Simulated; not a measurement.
System: K2ICl (ordered alloy on rocksalt lattice), space group R-3m, 4 atoms in the primitive cell, relaxed with r2SCAN; a = 4.715 Å, c = 23.291 Å (hexagonal axes). Starting point: PBE, built-in PAW set, no spin polarisation, no spin-orbit coupling, 4×4×4 k mesh, 420 eV cutoff, fixed occupations. Many-body step: G0W0 with empty bands 242, screening cutoff 80 eV and frequency treatment contour deformation.

In PBE the smallest gap over these k points is 3.81 eV, with direct gaps of 3.81 eV at Γ, 4.98 eV at Z and 5.32 eV at F.

**What does G0W0 give?**

Over the k points that were corrected, the smallest gap goes from 3.81 eV in PBE (direct at Γ) to 5.92 eV in G0W0 (direct at Γ), a change of +2.11 eV (+56 %). Counted from the valence top, the lowest empty level moves by +2.11 eV at Γ, +2.22 eV at Z and +2.38 eV at F; over the 10 points that were corrected the shifts run from +2.11 to +2.40 eV: a spread of 0.29 eV on a mean of 2.26 eV, so one scissor shift describes this level only roughly. Only two empty levels a point were corrected, so a higher one could drop under them. The quasiparticle weight (renormalisation factor) lies between 0.81 and 0.86 for the top filled and first empty levels.

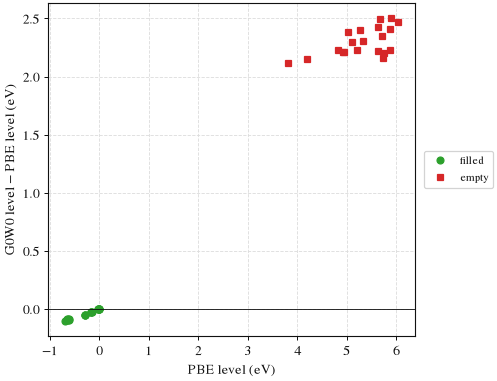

Change of each level from PBE to G0W0 against its PBE energy, both sets counted from their own valence top.

```csv
k point,PBE direct gap (eV),G0W0 direct gap (eV)
Γ,3.81,5.92
Z,4.98,7.19
F,5.32,7.75
```

Spin-orbit coupling is left out, which matters for I. The k mesh is thin for GW. The cell was built by a generator and needn't be a form met in nature. Bands, cutoffs and mesh are finite, so these values aren't at the basis limit.

The run behind this (4 atoms in its input) needed 9.8 min on 2 threads of Intel Xeon at 2.5 GHz (Skylake/Cascade Lake), with a peak memory of 0.79 GiB. Command: `dft run input.yaml --threads 2 --pin off --max-ram 3686MiB --backend cpu --events-out ev --progress --plain --runs-dir out`. The host was shared with other jobs. The program was a development build.
